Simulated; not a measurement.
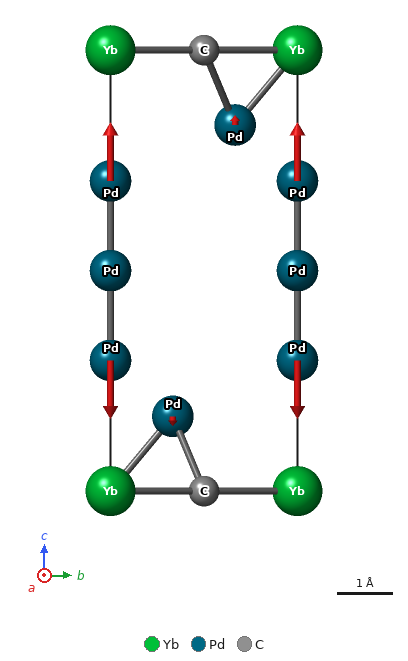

This is a relaxation of a crystal of YbPd5C3 (a generated structure, set up in P-3m1) (coarse preliminary run). The starting structure is drawn; red arrows show the displacements (the part carried along by the change of the cell is left out), magnified 3 times.

Style: ball-and-stick. Shown: the cell of the calculation, along the a axis.

Computed with DFT PBE, scalar-relativistic, plane waves, PAW.

Input
```yaml
crystal:
  lattice:
    - [3.97270462, 0.0, 0.0]
    - [-1.98635231, 3.44046312, 0.0]
    - [0.0, 0.0, 8.11365544]
  atoms:
    - { symbol: Yb, position: [0.0, 0.0, 0.0] }
    - { symbol: Pd, position: [0.0, 0.0, 0.70348537] }
    - { symbol: Pd, position: [0.0, 0.0, 0.29651463] }
    - { symbol: Pd, position: [0.33333333, 0.66666667, 0.83037745] }
    - { symbol: Pd, position: [0.66666667, 0.33333333, 0.16962255] }
    - { symbol: Pd, position: [0.0, 0.0, 0.5] }
    - { symbol: C, position: [0.5, 0.0, 0.0] }
    - { symbol: C, position: [0.0, 0.5, 0.0] }
    - { symbol: C, position: [0.5, 0.5, 0.0] }
basis:
  ecutwfc: 420
kpoints:
  mp_grid: { grid: [6, 6, 2] }
hamiltonian:
  xc: pbe
scf:
  occupations: { method: gaussian, width: 0.1 }
  lower_state_search: "off"
output:
  forces: true
  stress: true
  eigenvalues: true
relax:
  adjacent_minimum: "off"
  f_tol: 0.04
  max_steps: 70
  cell: { stress_tol: 0.4 }
```

Launched with:
```bash
dft run input.yaml --threads 1 --pin off --max-ram 2560MiB --backend cpu --events-out ev --progress --plain --runs-dir out
```

Which element moves most?

Palladium: up to 0.36 Å, against 0.00 Å for carbon.

What did the optimiser do to the structure, and how much energy did it gain?

The largest moves relative to the cell, 0.36 Å, are those of Pd2 and Pd3. Pd3 goes along −c. C and Yb stay in place. The volume changes by +65.5 %, with a = b 3.973 → 4.454 Å (+12.1 %), c 8.114 → 10.687 Å (+31.7 %). Some distances before and after: Pd2–Pd6 1.651 → 2.536 Å, Yb1–Pd4 2.675 → 3.112 Å, Yb1–Pd2 2.406 → 2.807 Å, Pd4–C7 1.791 → 2.173 Å. Among the angles between lasting bonds that change: C7–Pd4–C8 67.3° → 61.6°. The space group stays P-3m1 (No. 164). The energy falls by 3923 meV per atom in 11 accepted moves (13 points after the start). Largest force component: 49 eV/Å at the start, 0.018 eV/Å at the end. The pressure goes from 179.11 to −0.01 GPa. At 2 points the geometry stayed and the basis and grid were re-selected for the new cell (energy shift of 94.8 meV per atom at most each time). The run took 3.7 min on 1 thread of AMD EPYC 7R43 64-Core Processor (Zen 3) (shared host), peak memory 0.58 GiB.

Limits of the set-up: the k-point mesh is coarse for a cell with partly filled bands; 4f states are treated without a Hubbard U.
